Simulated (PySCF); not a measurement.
## C$_{4}$H$_{14}$F$_{2}$Si$_{3}$: NMR shielding calculation

System: C$_{4}$H$_{14}$F$_{2}$Si$_{3}$, SMILES CCC[Si@H](F)C(F)([SiH3])[SiH3].
Method: GIAO CAM-B3LYP/6-31G* NMR shielding, non-relativistic, gas phase (PySCF 2.14.0).

The geometry comes from this level: GFN2-xTB. Figures and captions count atoms from 1; the log counts them from 0 in places.

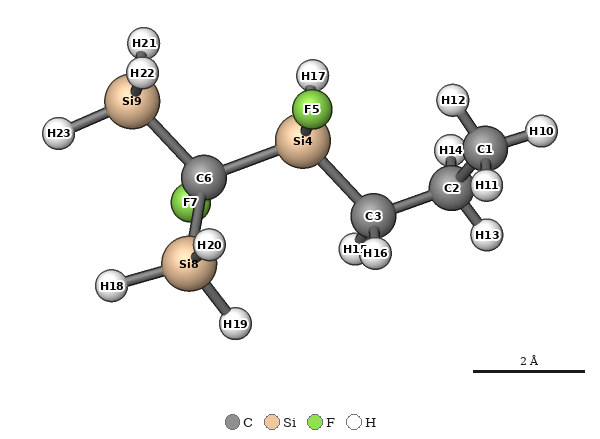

*The structure (ball-and-stick view, seen at a tilt; atoms are numbered from 1 in the order of the input).*

Input file
```
{"job": {"xc": "CAM-B3LYP", "basis": "6-31G*", "kind": "nmr", "pop": false}, "charge": 0, "multiplicity": 1}
C      3.154855    -0.574481     0.891107
C      2.727208    -0.282355    -0.540234
C      1.233035    -0.526606    -0.759709
Si     0.091047     0.618706     0.228748
F      0.013159     0.126531     1.775197
C     -1.722287     0.514694    -0.364078
F     -1.729810     1.014808    -1.708583
Si    -2.396727    -1.280047    -0.496910
Si    -2.876939     1.698243     0.611286
H      4.226116    -0.425456     1.007512
H      2.920713    -1.603797     1.153410
H      2.637213     0.078642     1.588263
H      3.297480    -0.922056    -1.219522
H      2.966696     0.754234    -0.786903
H      1.014119    -0.412595    -1.822885
H      1.007769    -1.565482    -0.506690
H      0.579083     1.990470     0.319463
H     -3.791874    -1.224563    -0.936150
H     -1.608304    -2.000161    -1.500025
H     -2.284940    -1.907683     0.817846
H     -2.342609     3.056196     0.496970
H     -2.913675     1.255763     2.001895
H     -4.206081     1.643980     0.001699
```

The first line tells a small driver script what to run in PySCF; the rest is the geometry in Å.

Launch command:
```bash
OMP_NUM_THREADS=1 python <driver script> task.json out
```

Output
```
coarse grid: 20072 points
cycle   1  E = -1228.8218270162  dE =  5.631e-01  |g| = 7.686e-01  |ddm| = 3.966e+00
cycle   2  E = -1228.7859659978  dE =  3.586e-02  |g| = 9.716e-01  |ddm| = 1.358e+00
cycle   3  E = -1228.9367881174  dE = -1.508e-01  |g| = 6.862e-02  |ddm| = 7.153e-01
cycle   4  E = -1228.9376936594  dE = -9.055e-04  |g| = 3.679e-02  |ddm| = 8.837e-02
cycle   5  E = -1228.9380237065  dE = -3.300e-04  |g| = 6.161e-03  |ddm| = 3.341e-02
cycle   6  E = -1228.9380309909  dE = -7.284e-06  |g| = 2.734e-03  |ddm| = 8.012e-03
final grid: 179032 points
cycle   7  E = -1228.8567853095  dE = -1.681e-05  |g| = 6.867e-03  |ddm| = 1.568e-02
cycle   8  E = -1228.8567804275  dE =  4.882e-06  |g| = 8.996e-03  |ddm| = 1.107e-02
cycle   9  E = -1228.8567940674  dE = -1.364e-05  |g| = 4.674e-04  |ddm| = 5.753e-03
cycle  10  E = -1228.8567941173  dE = -4.980e-08  |g| = 1.540e-04  |ddm| = 5.150e-04
cycle  11  E = -1228.8567941238  dE = -6.527e-09  |g| = 2.558e-05  |ddm| = 2.020e-04
cycle  12  E = -1228.8567941240  dE = -2.149e-10  |g| = 1.030e-05  |ddm| = 4.772e-05
```

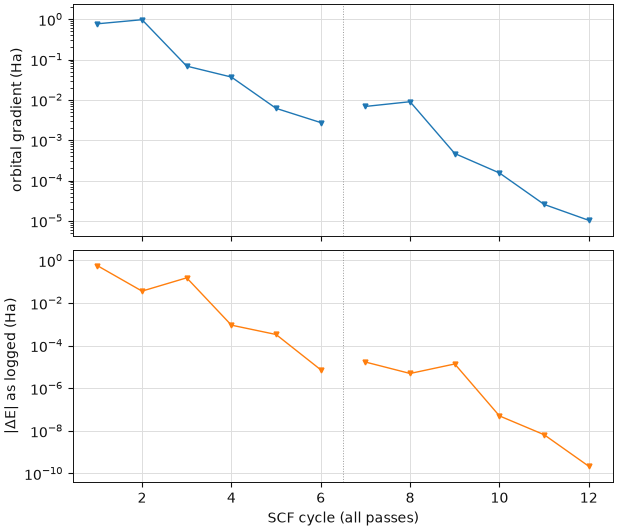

*Convergence of the self-consistent field: orbital gradient and size of the energy change against the SCF cycle. The dotted line marks the change from a coarse to the final integration grid.*

The first 6 cycles use a coarse grid, the final grid takes over at cycle 7, and the field converges after 12 cycles in all.

```
converged SCF energy = -1228.8567941240

GIAO shielding tensors (ppm)
atom      isotropic    diamagn.    paramagn.     s11        s22        s33       span
  0 C      177.830     247.137     -69.308    167.338    173.228    192.923     25.586
  1 C      175.456     240.654     -65.198    170.439    174.478    181.452     11.013
  2 C      176.491     252.036     -75.545    167.577    175.386    186.509     18.933
  3 Si     380.045     883.127    -503.082    332.979    384.834    422.323     89.344
  4 F      377.493     473.378     -95.885    359.067    370.653    402.760     43.694
  5 C      117.011     250.024    -133.013     65.965     72.614    212.455    146.490
  6 F      501.587     472.425      29.162    485.269    506.833    512.658     27.389
  7 Si     456.964     883.180    -426.216    414.836    462.351    493.706     78.870
  8 Si     453.771     881.456    -427.686    409.062    459.892    492.359     83.297
  9 H       31.226      28.787       2.439     26.701     28.473     38.503     11.802
 10 H       31.427      30.654       0.773     27.914     29.926     36.442      8.528
 11 H       31.156      30.681       0.475     26.380     31.903     35.186      8.806
 12 H       30.475      29.528       0.948     24.967     29.532     36.927     11.960
 13 H       30.598      30.139       0.459     26.326     29.657     35.811      9.485
 14 H       31.282      33.431      -2.149     25.555     31.630     36.660     11.105
 15 H       31.444      34.696      -3.252     26.740     31.878     35.714      8.974
 16 H       26.721      32.893      -6.172     23.298     25.637     31.229      7.930
 17 H       28.247      30.049      -1.802     24.439     26.948     33.354      8.914
 18 H       28.168      32.150      -3.982     24.017     28.342     32.144      8.128
 19 H       28.321      31.712      -3.392     25.242     26.909     32.811      7.569
 20 H       28.051      29.932      -1.881     24.285     27.001     32.867      8.582
 21 H       28.312      29.991      -1.679     24.949     26.937     33.049      8.101
 22 H       28.187      29.030      -0.843     24.410     26.909     33.241      8.832
```

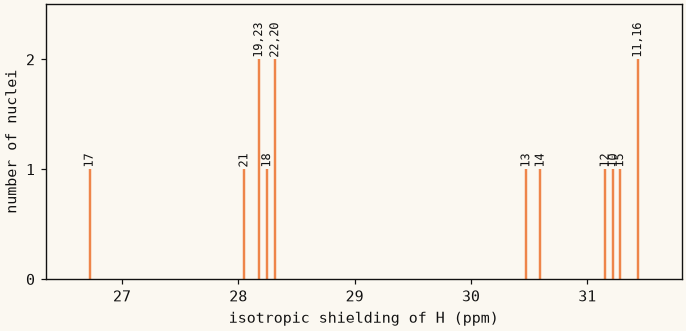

*Isotropic shieldings of the hydrogen nuclei in this fixed geometry, labelled by atom number; shielding grows to the right, so chemical shift grows to the left.*

The least shielded is H17 (26.7 ppm), the most shielded H16 (31.4 ppm).

Results in brief

```json
{"quantity": "outcome", "value": "converged"}
{"quantity": "total energy", "value": "−1228.856794 hartree"}
{"quantity": "HOMO", "value": "−9.07 eV"}
{"quantity": "LUMO", "value": "1.26 eV"}
{"quantity": "dipole moment", "value": "0.88 D"}
{"quantity": "isotropic shielding, C", "value": "117.0 to 177.8 ppm"}
{"quantity": "isotropic shielding, Si", "value": "380.0 to 457.0 ppm"}
{"quantity": "isotropic shielding, F", "value": "377.5 to 501.6 ppm"}
{"quantity": "isotropic shielding, H", "value": "26.7 to 31.4 ppm"}
{"quantity": "hardware", "value": "1 CPU thread, shared host"}
{"quantity": "wall time", "value": "74 s"}
{"quantity": "peak memory", "value": "0.94 GiB"}
```

Hardware: one thread of Arm Neoverse N1. The machine was shared with other jobs.
